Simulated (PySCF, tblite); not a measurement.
# C7H15P: infrared bands, NMR shifts, electronic excitations and core binding energies in gas and solvents, part 3 of 4

tblite 0.8.0 and PySCF 2.14.0. Atoms count from 0. The steps go on from the part before.

## Step 7: Shielding tensors: KT2/pcSseg-1

What the job is given:

```
{"job": {"kind": "nmr", "xc": "KT2", "basis": "pcSseg-1", "pop": false}, "charge": 0, "multiplicity": 1}
C      2.671704     0.568205     0.460746
C      1.762563    -0.460805    -0.190968
C      0.292374    -0.153423     0.003077
C     -0.753761    -1.042284    -0.704648
C     -1.182183    -2.309814     0.007578
C     -1.814096     0.058747    -0.901134
P     -0.455411     1.353976    -0.849975
C     -0.950463     2.456675     0.548446
H      2.488983     0.634424     1.545550
H      2.497415     1.569570     0.033231
H      3.735615     0.326533     0.314922
H      1.976300    -0.512725    -1.272980
H      1.981361    -1.466283     0.213181
H      0.051558    -0.102362     1.081916
H     -0.346395    -1.308129    -1.697488
H     -1.953476    -2.850203    -0.564388
H     -1.600600    -2.078206     1.000568
H     -0.331706    -2.995126     0.152227
H     -2.433514    -0.000456    -1.807790
H     -2.474753     0.138205    -0.021263
H     -1.372491     1.900501     1.400574
H     -0.069821     3.021567     0.892744
H     -1.694508     3.187144     0.194279
```

Method: GIAO KT2/pcSseg-1 NMR shielding, non-relativistic, gas phase.

The program printed:

```text
coarse grid: 18528 points
cycle   1  E = -624.6135825322  dE =  4.533e-01  |g| = 6.397e-01  |ddm| = 4.229e+00
cycle   2  E = -624.4496755421  dE =  1.639e-01  |g| = 9.967e-01  |ddm| = 1.713e+00
cycle   3  E = -624.7296071578  dE = -2.799e-01  |g| = 1.270e-01  |ddm| = 1.252e+00
cycle   4  E = -624.7336130795  dE = -4.006e-03  |g| = 4.421e-02  |ddm| = 2.657e-01
cycle   5  E = -624.7341200706  dE = -5.070e-04  |g| = 1.040e-02  |ddm| = 5.635e-02
cycle   6  E = -624.7341463936  dE = -2.632e-05  |g| = 3.833e-03  |ddm| = 2.072e-02
cycle   7  E = -624.7341506276  dE = -4.234e-06  |g| = 7.797e-04  |ddm| = 6.087e-03
final grid: 170968 points
cycle   8  E = -624.7615412677  dE = -2.312e-04  |g| = 2.359e-02  |ddm| = 7.256e-02
cycle   9  E = -624.7612926527  dE =  2.486e-04  |g| = 3.719e-02  |ddm| = 6.772e-02
cycle  10  E = -624.7616609735  dE = -3.683e-04  |g| = 4.780e-03  |ddm| = 5.210e-02
cycle  11  E = -624.7616667834  dE = -5.810e-06  |g| = 1.718e-03  |ddm| = 8.885e-03
cycle  12  E = -624.7616675578  dE = -7.744e-07  |g| = 2.356e-04  |ddm| = 1.944e-03
cycle  13  E = -624.7616675735  dE = -1.572e-08  |g| = 6.271e-05  |ddm| = 4.733e-04
cycle  14  E = -624.7616675744  dE = -9.077e-10  |g| = 2.304e-05  |ddm| = 1.046e-04
converged SCF energy = -624.7616675744

GIAO shielding tensors (ppm)
atom      isotropic    diamagn.    paramagn.     s11        s22        s33       span
  0 C      169.208     247.643     -78.436    156.343    167.187    184.092     27.749
  1 C      151.718     247.342     -95.624    136.907    151.363    166.884     29.978
  2 C      124.997     254.684    -129.688    110.007    131.529    133.454     23.447
  3 C      141.774     252.625    -110.851    125.658    140.520    159.143     33.485
  4 C      157.699     246.304     -88.605    137.243    151.025    184.828     47.585
  5 C      149.831     257.934    -108.104    128.648    151.948    168.898     40.250
  6 P      370.551     970.305    -599.754    293.532    360.407    457.713    164.181
  7 C      160.499     254.414     -93.916    144.317    155.396    181.783     37.467
  8 H       30.631      30.558       0.072     26.595     28.922     36.374      9.779
  9 H       30.183      30.598      -0.415     25.694     30.275     34.581      8.887
 10 H       30.072      27.017       3.054     25.528     27.025     37.662     12.135
 11 H       29.997      31.997      -1.999     25.879     29.826     34.287      8.408
 12 H       29.380      31.560      -2.180     24.218     29.305     34.617     10.399
 13 H       30.137      36.625      -6.488     28.899     29.961     31.552      2.653
 14 H       29.049      34.140      -5.091     26.909     28.959     31.280      4.371
 15 H       29.954      28.118       1.836     25.813     27.126     36.923     11.110
 16 H       30.434      30.852      -0.418     26.864     29.469     34.967      8.103
 17 H       29.730      29.971      -0.241     25.100     28.002     36.087     10.987
 18 H       29.178      31.862      -2.684     25.819     26.375     35.339      9.519
 19 H       30.294      34.063      -3.768     27.800     29.401     33.683      5.883
 20 H       30.014      32.903      -2.889     26.176     29.452     34.416      8.240
 21 H       29.885      30.953      -1.069     25.814     27.743     36.098     10.284
 22 H       29.865      28.962       0.903     25.746     26.711     37.136     11.390
```

Run time: 86 s. Hardware: 1 thread of Arm Neoverse N1, shared host; peak memory 0.91 GiB.

Key values: δ C2 58.2, C3 41.4, C5 33.4, C1 31.5, H14 2.13, H18 2.00 ppm.

## Step 8: Core holes by ΔSCF: SCAN, X2C

The job, as its differences from that of step 7:

```diff
@@ -1,2 +1,2 @@
-{"job": {"kind": "nmr", "xc": "KT2", "basis": "pcSseg-1", "pop": false}, "charge": 0, "multiplicity": 1}
+{"job": {"kind": "xps"}, "charge": 0, "multiplicity": 1}
 C      2.671704     0.568205     0.460746
```

With the program's defaults for keys left out, this is: delta-SCF UKS SCAN, pcX-2 on the ionised atom, pcseg-1 elsewhere, spin-free X2C.

The program printed:

```text
ground state, core basis on atom 0 (C), 222 functions
  cycle   1  E = -617.65014737  |g| = 6.45e-01
  cycle   2  E = -617.54343446  |g| = 8.87e-01
  cycle   3  E = -617.76613298  |g| = 1.08e-01
  cycle   4  E = -617.76890348  |g| = 5.03e-02
  cycle   5  E = -617.76958478  |g| = 1.25e-02
  cycle   6  E = -617.76962465  |g| = 4.07e-03
  cycle   7  E = -617.76962762  |g| = 1.02e-03
  cycle   8  E = -617.76962779  |g| = 3.35e-04
  E(ground) = -617.80955916 Eh
hole in C 1s of atom 0
  cycle   1  E = -606.53650845  |g| = 1.50e+00
  cycle   2  E = -605.41049919  |g| = 2.00e+00
  cycle   3  E = -607.01033839  |g| = 4.03e-01
  cycle   4  E = -607.06327605  |g| = 2.44e-01
  cycle   5  E = -607.09562643  |g| = 7.74e-02
  cycle   6  E = -607.09817188  |g| = 2.58e-02
  cycle   7  E = -607.09854938  |g| = 7.69e-03
  cycle   8  E = -607.09858736  |g| = 3.34e-03
  cycle   9  E = -607.09859383  |g| = 1.62e-03
  cycle  10  E = -607.09859638  |g| = 9.51e-04
  cycle  11  E = -607.09859509  |g| = 3.44e-04
  E(ion) = -607.13778005 Eh   <S^2> = 0.7679   hole on atom = 1.000   binding energy = 290.394 eV
ground state, core basis on atom 1 (C), 222 functions
  cycle   1  E = -617.77026740  |g| = 5.88e-02
  cycle   2  E = -617.77020522  |g| = 2.53e-02
  cycle   3  E = -617.77026603  |g| = 2.03e-02
  cycle   4  E = -617.77036612  |g| = 1.20e-03
  cycle   5  E = -617.77036718  |g| = 3.92e-04
  E(ground) = -617.81002540 Eh
hole in C 1s of atom 1
  cycle   1  E = -606.52977168  |g| = 1.51e+00
  cycle   2  E = -605.59664698  |g| = 1.98e+00
  cycle   3  E = -607.02963357  |g| = 3.88e-01
  cycle   4  E = -607.07529990  |g| = 2.18e-01
  cycle   5  E = -607.10046225  |g| = 6.41e-02
  cycle   6  E = -607.10219075  |g| = 1.77e-02
  cycle   7  E = -607.10235025  |g| = 7.09e-03
  cycle   8  E = -607.10238164  |g| = 2.86e-03
  cycle   9  E = -607.10238598  |g| = 1.60e-03
  cycle  10  E = -607.10238843  |g| = 6.99e-04
  cycle  11  E = -607.10238861  |g| = 2.43e-04
  E(ion) = -607.14154002 Eh   <S^2> = 0.7695   hole on atom = 1.000   binding energy = 290.304 eV
ground state, core basis on atom 2 (C), 222 functions
  cycle   1  E = -617.77112786  |g| = 5.92e-02
  cycle   2  E = -617.77108652  |g| = 2.40e-02
  cycle   3  E = -617.77112265  |g| = 2.06e-02
  cycle   4  E = -617.77122647  |g| = 3.16e-03
  cycle   5  E = -617.77122748  |g| = 6.05e-04
  cycle   6  E = -617.77122759  |g| = 1.13e-04
  E(ground) = -617.81123787 Eh
hole in C 1s of atom 2
  cycle   1  E = -606.52446736  |g| = 1.53e+00
  cycle   2  E = -605.21166926  |g| = 2.21e+00
  cycle   3  E = -607.03927308  |g| = 4.12e-01
  cycle   4  E = -607.10162894  |g| = 1.84e-01
  cycle   5  E = -607.11864043  |g| = 6.31e-02
  cycle   6  E = -607.12055173  |g| = 1.32e-02
  cycle   7  E = -607.12064675  |g| = 5.99e-03
  cycle   8  E = -607.12067438  |g| = 2.17e-03
  cycle   9  E = -607.12067816  |g| = 1.49e-03
  cycle  10  E = -607.12068027  |g| = 6.79e-04
  cycle  11  E = -607.12068113  |g| = 2.43e-04
  E(ion) = -607.16024435 Eh   <S^2> = 0.7749   hole on atom = 1.000   binding energy = 289.828 eV
ground state, core basis on atom 3 (C), 222 functions
  cycle   1  E = -617.77110348  |g| = 5.85e-02
  cycle   2  E = -617.77102365  |g| = 2.47e-02
  cycle   3  E = -617.77099318  |g| = 2.64e-02
  cycle   4  E = -617.77117709  |g| = 4.12e-03
  cycle   5  E = -617.77118311  |g| = 4.38e-04
  E(ground) = -617.81133887 Eh
hole in C 1s of atom 3
  cycle   1  E = -606.51656437  |g| = 1.52e+00
  cycle   2  E = -605.37267349  |g| = 2.13e+00
  cycle   3  E = -607.02677771  |g| = 3.96e-01
  cycle   4  E = -607.07913428  |g| = 1.89e-01
  cycle   5  E = -607.09686745  |g| = 7.52e-02
  cycle   6  E = -607.09950107  |g| = 1.64e-02
  cycle   7  E = -607.09962914  |g| = 7.99e-03
  cycle   8  E = -607.09966770  |g| = 2.52e-03
  cycle   9  E = -607.09967411  |g| = 1.67e-03
  cycle  10  E = -607.09967495  |g| = 8.62e-04
  cycle  11  E = -607.09967611  |g| = 2.57e-04
  E(ion) = -607.13923369 Eh   <S^2> = 0.7721   hole on atom = 1.000   binding energy = 290.403 eV
ground state, core basis on atom 4 (C), 222 functions
  cycle   1  E = -617.76920301  |g| = 5.74e-02
  cycle   2  E = -617.76916770  |g| = 2.04e-02
  cycle   3  E = -617.76917521  |g| = 1.94e-02
  cycle   4  E = -617.76926629  |g| = 1.12e-03
  cycle   5  E = -617.76926856  |g| = 2.24e-04
  E(ground) = -617.80908411 Eh
hole in C 1s of atom 4
  cycle   1  E = -606.53352478  |g| = 1.51e+00
  cycle   2  E = -605.03032078  |g| = 2.10e+00
  cycle   3  E = -606.93958450  |g| = 5.16e-01
  cycle   4  E = -607.06173258  |g| = 2.43e-01
  cycle   5  E = -607.09543628  |g| = 7.53e-02
  cycle   6  E = -607.09744797  |g| = 3.60e-02
  cycle   7  E = -607.09816675  |g| = 9.19e-03
  cycle   8  E = -607.09822228  |g| = 3.72e-03
  cycle   9  E = -607.09823103  |g| = 2.03e-03
  cycle  10  E = -607.09823433  |g| = 8.36e-04
  cycle  11  E = -607.09823370  |g| = 4.44e-04
  E(ion) = -607.13731490 Eh   <S^2> = 0.7681   hole on atom = 1.000   binding energy = 290.394 eV
ground state, core basis on atom 5 (C), 222 functions
  cycle   1  E = -617.77060350  |g| = 5.79e-02
  cycle   2  E = -617.77056221  |g| = 2.24e-02
  cycle   3  E = -617.77055843  |g| = 2.25e-02
  cycle   4  E = -617.77068889  |g| = 3.11e-03
  cycle   5  E = -617.77069288  |g| = 6.59e-04
  cycle   6  E = -617.77069256  |g| = 1.25e-04
  E(ground) = -617.81106358 Eh
hole in C 1s of atom 5
  cycle   1  E = -606.52844588  |g| = 1.52e+00
  cycle   2  E = -605.49369138  |g| = 2.03e+00
  cycle   3  E = -607.04450311  |g| = 3.94e-01
  cycle   4  E = -607.10024611  |g| = 1.79e-01
  cycle   5  E = -607.11655985  |g| = 5.92e-02
  cycle   6  E = -607.11817870  |g| = 1.33e-02
  cycle   7  E = -607.11826666  |g| = 6.30e-03
  cycle   8  E = -607.11829065  |g| = 2.39e-03
  cycle   9  E = -607.11829368  |g| = 1.32e-03
  cycle  10  E = -607.11829526  |g| = 6.49e-04
  cycle  11  E = -607.11829480  |g| = 1.61e-04
  E(ion) = -607.15757143 Eh   <S^2> = 0.7721   hole on atom = 1.000   binding energy = 289.896 eV
ground state, core basis on atom 6 (P), 233 functions
  cycle   1  E = -617.88908535  |g| = 3.40e-01
  cycle   2  E = -617.88883270  |g| = 4.52e-02
  cycle   3  E = -617.88798179  |g| = 7.14e-02
  cycle   4  E = -617.88941065  |g| = 6.31e-03
  cycle   5  E = -617.88941745  |g| = 3.88e-03
  cycle   6  E = -617.88941921  |g| = 2.37e-04
  E(ground) = -617.89882790 Eh
hole in P 1s of atom 6
  cycle   1  E = -537.74658322  |g| = 4.72e+00
  cycle   2  E = -537.46894561  |g| = 2.39e+00
  cycle   3  E = -537.98585478  |g| = 1.20e+00
  cycle   4  E = -538.83256727  |g| = 3.65e-01
  cycle   5  E = -538.89492274  |g| = 1.63e-01
  cycle   6  E = -538.90743541  |g| = 5.83e-02
  cycle   7  E = -538.90888050  |g| = 2.32e-02
  cycle   8  E = -538.90915493  |g| = 5.64e-03
  cycle   9  E = -538.90917062  |g| = 2.13e-03
  cycle  10  E = -538.90917326  |g| = 5.79e-04
  cycle  11  E = -538.90917264  |g| = 2.58e-04
  E(ion) = -538.91967946 Eh   <S^2> = 0.7525   hole on atom = 1.000   binding energy = 2149.132 eV
hole in P 2p of atom 6
  cycle   1  E = -612.48610639  |g| = 1.40e+00
  cycle   2  E = -612.03844060  |g| = 1.46e+00
  cycle   3  E = -612.78803390  |g| = 4.01e-01
  cycle   4  E = -612.87849860  |g| = 1.37e-01
  cycle   5  E = -612.88603128  |g| = 7.23e-02
  cycle   6  E = -612.88863722  |g| = 2.10e-02
  cycle   7  E = -612.88880969  |g| = 1.10e-02
  cycle   8  E = -612.88887811  |g| = 2.00e-03
  cycle   9  E = -612.88888085  |g| = 1.24e-03
  cycle  10  E = -612.88888172  |g| = 6.38e-04
  cycle  11  E = -612.88888201  |g| = 2.54e-04
  E(ion) = -612.90932408 Eh   <S^2> = 0.7543   hole on atom = 1.002   binding energy = 135.771 eV
  2p3/2 = 135.560 eV   2p1/2 = 136.454 eV
ground state, core basis on atom 7 (C), 222 functions
  cycle   1  E = -617.76887237  |g| = 7.33e-02
  cycle   2  E = -617.76815838  |g| = 6.76e-02
  cycle   3  E = -617.76940098  |g| = 2.24e-02
  cycle   4  E = -617.76953827  |g| = 7.14e-03
  cycle   5  E = -617.76955002  |g| = 1.20e-03
  cycle   6  E = -617.76955015  |g| = 3.01e-04
  E(ground) = -617.80946183 Eh
hole in C 1s of atom 7
  cycle   1  E = -606.52699514  |g| = 1.51e+00
  cycle   2  E = -605.73890312  |g| = 1.86e+00
  cycle   3  E = -607.03055210  |g| = 3.87e-01
  cycle   4  E = -607.06911410  |g| = 2.46e-01
  cycle   5  E = -607.10299498  |g| = 6.01e-02
  cycle   6  E = -607.10462625  |g| = 1.55e-02
  cycle   7  E = -607.10474765  |g| = 6.64e-03
  cycle   8  E = -607.10477425  |g| = 2.75e-03
  cycle   9  E = -607.10477845  |g| = 1.18e-03
  cycle  10  E = -607.10477856  |g| = 6.22e-04
  cycle  11  E = -607.10477901  |g| = 1.87e-04
  E(ion) = -607.14362045 Eh   <S^2> = 0.7699   hole on atom = 1.000   binding energy = 290.232 eV
```

Run time: 5.4 min. Hardware: 1 thread of Arm Neoverse N1, shared host; peak memory 0.63 GiB.

Binding energies by hole, beside the orbital energy of the ground state; the difference holds orbital relaxation and, for a density functional, its self-interaction error:

| hole | stands for | environment | ΔSCF (eV; 2p as the shell's mean) | −ε (eV) | ⟨S²⟩ |
| --- | --- | --- | --- | --- | --- |
| C1s on C0 | C0 | methyl carbon | 290.39 | 273.3 | 0.768 |
| C1s on C1 | C1 | sp3 CH2 | 290.30 | 273.5 | 0.769 |
| C1s on C2 | C2 | sp3 CH bonded to P | 289.83 | 273.7 | 0.775 |
| C1s on C3 | C3 | sp3 CH in a ring | 290.40 | 273.9 | 0.772 |
| C1s on C4 | C4 | methyl carbon | 290.39 | 273.4 | 0.768 |
| C1s on C5 | C5 | sp3 CH2 bonded to P | 289.90 | 273.6 | 0.772 |
| P1s on P6 | P6 | phosphorus bonded to 3 C, in a 4-membered ring | 2149.13 | 2092.3 | 0.752 |
| P2p on P6 | P6 | phosphorus bonded to 3 C, in a 4-membered ring | 135.86 | 125.2 | 0.754 |
| C1s on C7 | C7 | methyl carbon bonded to P | 290.23 | 273.6 | 0.770 |

With the spin-orbit splitting: P6 2p3/2 135.56, 2p1/2 136.45 eV. The table gives each 2p level as the mean over the whole 2p shell (two parts 2p3/2, one part 2p1/2), which differs a little from the single hole in the log.

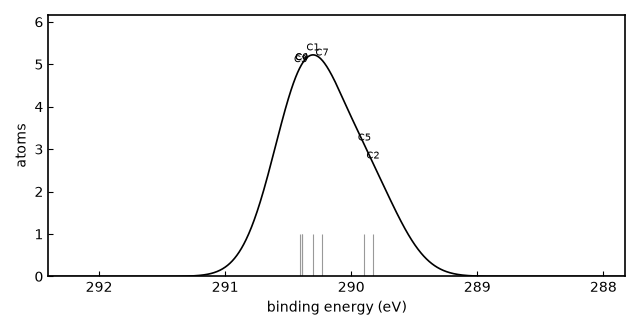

The C1s photoelectron lines, weighted by the number of atoms. Lines are broadened to a width of 0.60 eV (Gaussian).

[end of part 3 of 4]
